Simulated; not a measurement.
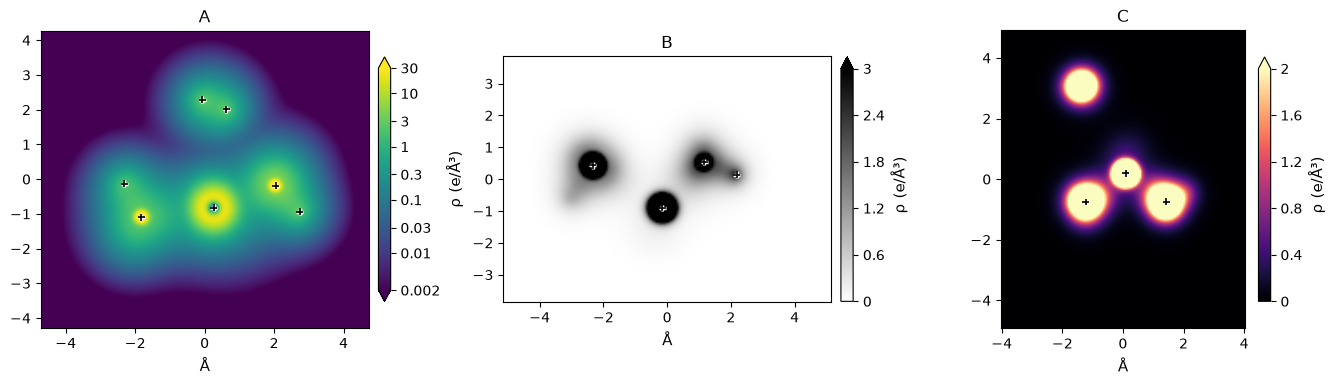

The electron density of 3 systems, each on a plane through atoms (crosses mark nuclei in the plane).

All numbers below come from RKS PBE0-D4/def2-TZVPP.

System 1: H4O3Si···HF, the plane of atoms O3, Si1 and O5. The reactant side of a reaction path; geometry: PBE0-D4/def2-TZVP.

```xyz
10

Si    0.3619   -0.2791   -0.2862
H     0.5347    1.1774   -0.5495
O     1.4463   -0.5612    0.8918
O    -1.1948   -0.5912    0.0874
O     0.7204   -1.1966   -1.5840
H    -0.5504    2.1887    0.6191
F    -1.3017    2.1482    1.1617
H     1.6298   -1.4704    1.1347
H    -1.6308    0.0425    0.6652
H    -0.0154   -1.4580   -2.1401
```

System 2: CH6AlFS, the plane of atoms Al1, C3 and H10. The product side of a reaction path; geometry: PBE0-D4/def2-TZVP.

```xyz
10

Al    0.0863   -0.6030    0.6191
S     1.8089    0.6919   -0.7698
C    -1.5355   -0.2841   -0.4195
F     0.3109    0.3389    1.9862
H     2.7343    0.6353    0.2035
H     0.8566   -1.9941    0.6289
H     1.3717    1.8978   -0.3663
H    -1.7797    0.7793   -0.5018
H    -1.4576   -0.6915   -1.4324
H    -2.3960   -0.7705    0.0521
```

System 3: CH4InN···H2, the plane of atoms N3, In1 and C5. The product side of a reaction path; geometry: PBE0-D4/def2-TZVP; core potentials replace the inner electrons of In.

```xyz
9

In   -0.1035    0.8162   -0.0234
H    -1.1490   -1.8316   -1.3341
N    -1.3971    1.4137   -1.2717
H    -1.4423   -1.1816   -1.5701
C     1.2235   -0.2662    1.2104
H    -1.4937    2.4306   -1.2742
H     2.2287    0.1478    1.1319
H     0.8936   -0.2217    2.2482
H     1.2396   -1.3071    0.8829
```

**Match each panel to its system.**

Panel A is system 3, CH4InN···H2: the plane holds In, H, N and C. In1···H4 (2.86 Å): the density falls to about 0.06 e/Å³ on the way. Panel B is system 2, CH6AlFS: the plane holds Al, S, C and H. C–Al (1.95 Å): ρ at the midpoint is about 0.72 e/Å³. Panel C is system 1, H4O3Si···HF: the plane holds Si and O. Si–O (1.63 Å): ρ at the midpoint is about 1.2 e/Å³.

Run times: 3 timed runs behind this (PBE0-D4/def2-TZVPP; inputs of 9 to 10 atoms) took 1.8 to 2.2 s of wall time each, on 4 threads of Arm Neoverse V1 or Arm Neoverse V2. Launch command: `dft run in.yaml --threads 4 --pin off --events-out ev --progress --plain --max-ram 9574MiB`. The hosts were shared, so the times are rough. The program was a development build.
